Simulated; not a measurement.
# Ga alone in a box

A gas-phase reference: Ga in a box wide enough to part it from its images, to get its energy.

Program: an electronic-structure code. Level of theory: DFT PBE+D3(BJ), scalar-relativistic, plane waves, PAW. These are calculated values, not measurements.

## (1) The structure to begin with

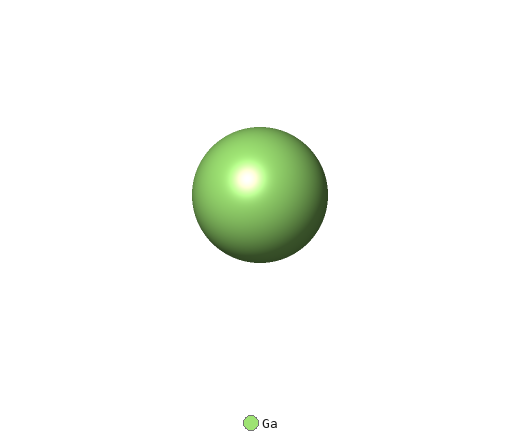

The starting structure, seen from a chosen angle (gallium green).

As a file:

```xyz
1

Ga    7.5000    7.7500    8.0000
```

## (2) The run

Contents of input.yaml:

```yaml
crystal:
  lattice:
    - [15.0, 0.0, 0.0]
    - [0.0, 15.5, 0.0]
    - [0.0, 0.0, 16.0]
  atoms:
    - { symbol: Ga, position: [0.5, 0.5, 0.5], spin: 1.0 }
  symmetry: { detect: false }
basis:
  ecutwfc: 420
kpoints:
  mp_grid: { grid: [1, 1, 1] }
hamiltonian:
  xc: pbe
  dispersion: d3bj
scf:
  occupations: { method: gaussian, width: 0.005 }
output:
  forces: true
  eigenvalues: true
  populations: true
magnetization:
  spin_polarized: true
```

The program printed:

```text
Warning: RAYON_NUM_THREADS=4 ignored (pool sized by the plan → 4); use --threads N
Engine: dft, x86_64-unknown-linux-gnu
Pseudopotentials: kind: paw
Pseudopotential: Ga, paw, valence charge 13, recommended cutoff 420 eV (normal), Ga.paw
Functional definition: PBE
  parameter kappa = 0.804
  parameter beta = 0.06672455060314922
  exchange = pbe_x(kappa = kappa, mu = beta*pi^2/3)
  correlation = pbe_c(beta = beta)
Crystal: 1 atoms, lattice volume = 3720.000 Å³
Basis set: ecut = 420 eV, 72689 PW (Γ), exchange–correlation on 216×216×216 points (8 copies of the dense FFT grid, shifted against one another)
Bands: 11, of which v1, the nominal top of the filled ones, is band 7 counted from 1 (6 counted from 0)
Symmetry: 1 space group operations
k-points: 1
Non-local potential: Ga, projectors of the file, l = 0: 2, l = 1: 2, l = 2: 3, l = 3: 1
PAW form: soft (Blöchl's): semilocal exchange-correlation on the pseudo side does not see the compensation charge
PAW one-centre angular grid: Ga, 590 points (default); XC on 64 Gauss nodes
Initial density: superposition of atomic densities (neutral atoms: chi_scale 0, normalization atom)
Starting moments: Σ|m| = 1 μB on 1 of 1 site
Initial wavefunctions: pseudopotential atomic-orbital guess
Functional: x = pbe(κ = 0.804, μ = 0.2195149727645171), c = pbe(β = 0.06672455060314922)
iter 1 solved again at ethr=1.87e-6 eV; its pass at ethr=3.10e-3 eV (dr2=2.44e-4 eV) is discarded
SCF iter   1: F=—  HF=-3780.046028 eV  |F-HF|=—  |Δ(HF+E_count)|=         —  Δρ=7.62e-3 (↑7.62e-3 ↓7.53e-3)  dr2=2.27e-4  dr2_m=1.96e0  M=1.000 μB ∫|m|=1.000 μB  β_m=0.30  ethr=1.87e-6  ⟨swp⟩=5.5  Hψ=214  notcnv=0
preconditioner: auto → Resta (q_TF=auto, 1.063 Å⁻¹)  ε∞=1.0  [insulator: Δε(μ)=6.084 eV  Ē_g=7.362 eV  σ=0.005 eV  W_gap=0.66  n_scr=80 (ndim 8)  ℏωp=1.1 eV  f_vac=0.929  D(μ)=308.52/eV (n_scr^D=3654)  ε∞_Penn≈1.0  vacuum switching on, ρ_ref=3.9e-3 e/Å³]
spin=Collinear: Resta preconditioning applied to the charge; magnetization (m = ρ↑ − ρ↓) channel mixes plain (no charge-response kernel on spin).
SCF iter   2: F=—  HF=-3780.171489 eV  |F-HF|=—  |Δ(HF+E_count)|=   1.25e-1  Δρ=5.40e-3 (↑5.40e-3 ↓5.35e-3)  dr2=1.36e-3  dr2_m=9.86e-1  M=1.000 μB ∫|m|=1.000 μB  β_m=0.30  ethr=1.74e-6  ⟨swp⟩=6.5  Hψ=64  notcnv=0
spin-set hold released at iteration 2 (site moments show no strong build): the magnetisation degrees of freedom join the quasi-Newton model from the next iteration; the mixer history was kept
SCF iter   3: F=—  HF=-3780.237406 eV  |F-HF|=—  |Δ(HF+E_count)|=   6.59e-2  Δρ=3.98e-3 (↑3.98e-3 ↓3.80e-3)  dr2=8.94e-2  dr2_m=5.06e-1  M=1.000 μB ∫|m|=1.000 μB  β_m=0.05  ethr=1.74e-6  ⟨swp⟩=5.5  Hψ=57  notcnv=0
SCF iter   4: F=—  HF=-3780.255490 eV  |F-HF|=—  |Δ(HF+E_count)|=   1.81e-2  Δρ=3.20e-3 (↑3.20e-3 ↓3.18e-3)  dr2=1.50e-3  dr2_m=3.47e-1  M=1.000 μB ∫|m|=1.000 μB  β_m=0.46  ethr=1.74e-6  ⟨swp⟩=5.0  Hψ=57  notcnv=0
SCF iter   5: F=—  HF=-3780.306836 eV  |F-HF|=—  |Δ(HF+E_count)|=   5.13e-2  Δρ=1.97e-3 (↑1.97e-3 ↓9.28e-4)  dr2=2.31e-1  dr2_m=5.56e-2  M=1.000 μB ∫|m|=1.003 μB  β_m=0.40  ethr=1.74e-6  ⟨swp⟩=7.0  Hψ=71  notcnv=0
SCF iter   6: F=—  HF=-3780.305054 eV  |F-HF|=—  |Δ(HF+E_count)|=   1.78e-3  Δρ=3.39e-4 (↑3.39e-4 ↓4.15e-5)  dr2=8.72e-3  dr2_m=1.04e-3  M=1.000 μB ∫|m|=1.005 μB  β_m=0.70  ethr=1.74e-6  ⟨swp⟩=7.5  Hψ=67  notcnv=0
SCF iter   7: F=—  HF=-3780.305468 eV  |F-HF|=—  |Δ(HF+E_count)|=   4.14e-4  Δρ=6.20e-4 (↑6.20e-4 ↓1.20e-5)  dr2=2.97e-2  dr2_m=3.30e-3  M=1.000 μB ∫|m|=1.005 μB  β_m=0.85  ethr=1.74e-6  ⟨swp⟩=5.5  Hψ=53  notcnv=0  defer=1  recentre
SCF iter   8: F=—  HF=-3780.307024 eV  |F-HF|=—  |Δ(HF+E_count)|=   1.56e-3  Δρ=1.12e-3 (↑1.12e-3 ↓7.90e-6)  dr2=9.78e-2  dr2_m=1.09e-2  M=1.000 μB ∫|m|=1.005 μB  β_m=0.65  ethr=1.74e-6  ⟨swp⟩=5.5  Hψ=40  notcnv=0  defer=1
SCF iter   9: F=—  HF=-3780.307623 eV  |F-HF|=—  |Δ(HF+E_count)|=   5.99e-4  Δρ=1.42e-3 (↑1.42e-3 ↓1.06e-5)  dr2=1.55e-1  dr2_m=1.73e-2  M=1.000 μB ∫|m|=1.006 μB  β_m=0.37  ethr=1.74e-6  ⟨swp⟩=4.0  Hψ=41  notcnv=0  defer=1
[... 19 lines left out ...]
SCF 1 converged in 28 iterations: F = -3780.305161 eV  dr2 = 5.15e-9
Following the negative reading down, search 1: the free energy F (with its fill's electron-count term) along its direction. At the converged state itself: F - F(close) = +2.092e-11 eV
  point 1 (+, 4.0e-4 eV away): F - F(close) = -3.213e-2 eV
  point 2 (+, 1.6e-3 eV away): F - F(close) = -4.808e-2 eV
  point 3 (+, 6.4e-3 eV away): F - F(close) = -6.765e-2 eV
  point 4 (+, 2.6e-2 eV away): F - F(close) = -7.486e-2 eV
  point 5 (+, 1.0e-1 eV away): F - F(close) = -7.968e-2 eV
  point 6 (+, 4.1e-1 eV away): F - F(close) = -7.015e-2 eV
  point 7 (-, 6.4e-3 eV away): F - F(close) = -7.180e-2 eV
  point 8 (-, 2.6e-2 eV away): F - F(close) = -7.674e-2 eV
  point 9 (-, 1.0e-1 eV away): F - F(close) = -8.364e-2 eV
  point 10 (-, 4.1e-1 eV away): F - F(close) = -8.334e-2 eV
Initial density: handed on by an earlier stage of this run
Starting moments: Σ|m| = 1 μB on 1 of 1 site; this step starts from the density that it was given
Initial wavefunctions: those handed on with the density
[... 2 lines left out ...]
preconditioner: auto → Resta (q_TF=auto, 1.063 Å⁻¹)  ε∞=1.1  [insulator: Δε(μ)=0.217 eV  Ē_g=1.619 eV  σ=0.005 eV  W_gap=1.00  n_scr=80 (ndim 8)  ℏωp=0.6 eV  f_vac=0.937  D(μ)=0.00/eV (n_scr^D=0)  ε∞_Penn≈1.1  vacuum switching on, ρ_ref=1.9e-4 e/Å³]
spin=Collinear: Resta preconditioning applied to the charge; magnetization (m = ρ↑ − ρ↓) channel mixes plain (no charge-response kernel on spin).
[... 30 lines left out ...]
preconditioner: auto → Resta (q_TF=auto, 1.063 Å⁻¹)  ε∞=1.1  [insulator: Δε(μ)=0.084 eV  Ē_g=1.597 eV  σ=0.005 eV  W_gap=1.00  n_scr=80 (ndim 8)  ℏωp=0.6 eV  f_vac=0.930  D(μ)=0.00/eV (n_scr^D=0)  ε∞_Penn≈1.1  vacuum switching on, ρ_ref=1.9e-4 e/Å³]
spin=Collinear: Resta preconditioning applied to the charge; magnetization (m = ρ↑ − ρ↓) channel mixes plain (no charge-response kernel on spin).
[... 4 lines left out ...]
SCF iter   6: F=—  HF=-3780.396196 eV  |F-HF|=—  |Δ(HF+E_count)|=   1.09e-4  Δρ=5.54e-6 (↑4.72e-6 ↓5.54e-6)  dr2=9.95e-7  dr2_m=4.37e-7  M=1.000 μB ∫|m|=1.024 μB  ethr=5.54e-10  ⟨swp⟩=8.0  Hψ=159  notcnv=0
SCF iter   7: F=—  HF=-3780.396312 eV  |F-HF|=—  |Δ(HF+E_count)|=   1.16e-4  Δρ=7.42e-6 (↑4.91e-6 ↓7.42e-6)  dr2=2.98e-6  dr2_m=2.44e-7  M=1.000 μB ∫|m|=1.024 μB  ethr=5.54e-10  ⟨swp⟩=7.5  Hψ=157  notcnv=0
SCF iter   8: F=—  HF=-3780.396446 eV  |F-HF|=—  |Δ(HF+E_count)|=   1.34e-4  Δρ=6.52e-6 (↑6.52e-6 ↓6.40e-6)  dr2=2.26e-6  dr2_m=5.13e-7  M=1.000 μB ∫|m|=1.024 μB  ethr=5.54e-10  ⟨swp⟩=8.0  Hψ=164  notcnv=0
SCF iter   9: F=—  HF=-3780.396516 eV  |F-HF|=—  |Δ(HF+E_count)|=   7.02e-5  Δρ=4.73e-6 (↑4.39e-6 ↓4.73e-6)  dr2=1.77e-6  dr2_m=1.41e-7  M=1.000 μB ∫|m|=1.024 μB  ethr=5.54e-10  ⟨swp⟩=8.0  Hψ=161  notcnv=0
SCF iter  10: F=—  HF=-3780.396546 eV  |F-HF|=—  |Δ(HF+E_count)|=   3.01e-5  Δρ=1.87e-6 (↑1.87e-6 ↓1.02e-6)  dr2=3.75e-7  dr2_m=2.60e-8  M=1.000 μB ∫|m|=1.024 μB  ethr=5.54e-10  ⟨swp⟩=7.5  Hψ=150  notcnv=0
SCF iter  11: F=—  HF=-3780.396569 eV  |F-HF|=—  |Δ(HF+E_count)|=   2.26e-5  Δρ=3.20e-6 (↑2.42e-6 ↓3.20e-6)  dr2=6.66e-7  dr2_m=4.74e-8  M=1.000 μB ∫|m|=1.024 μB  ethr=5.54e-10  ⟨swp⟩=8.0  Hψ=168  notcnv=0
SCF iter  12: F=—  HF=-3780.396572 eV  |F-HF|=—  |Δ(HF+E_count)|=   2.92e-6  Δρ=1.64e-6 (↑1.42e-6 ↓1.64e-6)  dr2=2.09e-7  dr2_m=2.20e-8  M=1.000 μB ∫|m|=1.024 μB  ethr=5.54e-10  ⟨swp⟩=8.0  Hψ=141  notcnv=0
SCF iter  13: F=—  HF=-3780.396572 eV  |F-HF|=—  |Δ(HF+E_count)|=   1.03e-7  Δρ=3.63e-7 (↑3.63e-7 ↓1.78e-7)  dr2=8.12e-9  dr2_m=8.75e-10  M=1.000 μB ∫|m|=1.024 μB  ethr=5.54e-10  ⟨swp⟩=4.0  Hψ=81  notcnv=0
SCF iter  14: F=-3780.396572 eV  HF=-3780.396572 eV  |F-HF|=8.32e-11  |Δ(HF+E_count)|=   5.40e-9  Δρ=1.01e-7 (↑5.06e-8 ↓1.01e-7)  dr2=4.42e-10  dr2_m=6.29e-11  M=1.000 μB ∫|m|=1.024 μB  ethr=6.24e-11  ⟨swp⟩=2.5  Hψ=77  notcnv=0
SCF iter  15: F=-3780.396572 eV  HF=-3780.396572 eV  |F-HF|=8.82e-11  |Δ(HF+E_count)|=  9.09e-13  Δρ=1.01e-7 (↑5.10e-8 ↓1.01e-7)  dr2=4.47e-10  dr2_m=6.18e-11  M=1.000 μB ∫|m|=1.024 μB  ethr=3.40e-12  ⟨swp⟩=1.0  Hψ=68  notcnv=0
SCF 2 converged in 15 iterations: F = -3780.396572 eV  dr2 = 4.47e-10
iteration 15: the least curvature of the free energy that was read at this close is 0.005 (0.287 in the run's own bands): near zero (its residual is 0.007), and the free energy falls along no way that was tried (none was if the reading's last walks met no value under 0.05)
WARN: The SCF behind a search for a lower state had not converged behind 30 iterations. Another took its place, and the run ends on its state or on one found behind it. That no lower state lies beside that one is not known: compare its free energy with those of runs from other starting moments or densities.
The result is that of the SCF that stage 1 started: 0.091 eV lower in free energy than the state whose close was followed first; 58 iterations were spent on what was left
SCF converged after 15 iterations
Stability not told: the SCF's own minimisation came to no verdict on its close; the lowest value that the minimisation read is 2.6e-2 (residual 2.6e-4): no lower mode is shown, and none is ruled out
Magnetization: 1.0000 μB (7.0000 up, 6.0000 down)
Absolute magnetization: 1.0297 μB (∫|ρ↑−ρ↓|, with the PAW one-centre terms)
Spin contamination: 0.0021 ħ² per cell (⟨S²⟩ above its minimum at these occupations)
Per-site moments (μB) at R_I (Å): [(0.9998408187168971, 6.1875)]
Free energy (F): -3780.396572 eV
Harris-Foulkes:  -3780.396572 eV  (|F-HF|=8.82e-11)
Internal energy: -3780.396572 eV  (E = F + TS)
E sigma→0 (E₀):  -3780.396572 eV
Fermi energy:    -2.728121 eV
--- Per-component energies (eV) ---
  E_band       = -210.426531
  E_kinetic    = 111.938341
  E_local      = -3792.717040  (includes V_loc(G=0)·N_el)
  E_nonlocal   = 419.661759
  E_hartree    = 1752.432769
  E_xc         = -67.256904
  E_vxc        = -54.733629  (∫ρ·V_xc dr)
  E_paw        = -1981.882266  (= ΣΔE_a)
  E_vpaw       = -399.442003  (= ΣTr[D̂ρ^β])
  E_aug_tail   = -0.000113  (compensation charges beyond the density's cutoff)
  E_ewald      = -222.573021
  E_disp       = -0.000096  (pairwise vdW)
  E_smearing   = -0.000000  (= −TS)
  E_closure    = -0.000000  (closes the sum)
  Σ components = -3780.396572   (vs F -3780.396572, Δ=0.00e0)
--- Forces (eV/Å), atoms counted from 1 ---
  atom   1  Ga    -0.00000089    -0.00000068     0.00000188
  max |Σ_I F_I| component: 1.88e-6 eV/Å
--- Band table (eV) ---
  k-point 0 ↑: bands = ["-19.1478", "-19.1478", "-18.9768", "-18.9768", "-18.9121", "-9.0482", "-2.8604", "-2.5958", "-2.5957", "-0.4297", "0.3119"]
  k-point 0 ↓: bands = ["-19.1470", "-19.1470", "-18.8908", "-18.8908", "-18.8106", "-8.4706", "-2.2624", "-2.2623", "-1.5752", "-0.0424", "0.5262"]
--- Löwdin populations: 1 site ---
  site symbol       q [e]    m [muB]
     0     Ga     12.9964     0.9986
  spilling = 0.000276 (of n_electrons = 13.000000)
```

It took 4.4 min on 4 threads of an x86-64 CPU, shared host; peak memory 2.3 GiB.

Per atom:

| atom | moment in the atom's sphere (μB) | Löwdin electrons |
| --- | --- | --- |
| Ga1 | 1.00 | 13.00 |

## (3) Outcome

| quantity | value |
| --- | --- |
| energy | -3780.3966 eV |
| spin moment | 1.00 μB |
| gap between highest filled and lowest empty level | 0.26 eV |

What this shows: It carries 1.0 μB, that is 1 unpaired electron. The total energy has meaning only in differences with runs on the same PAW files.
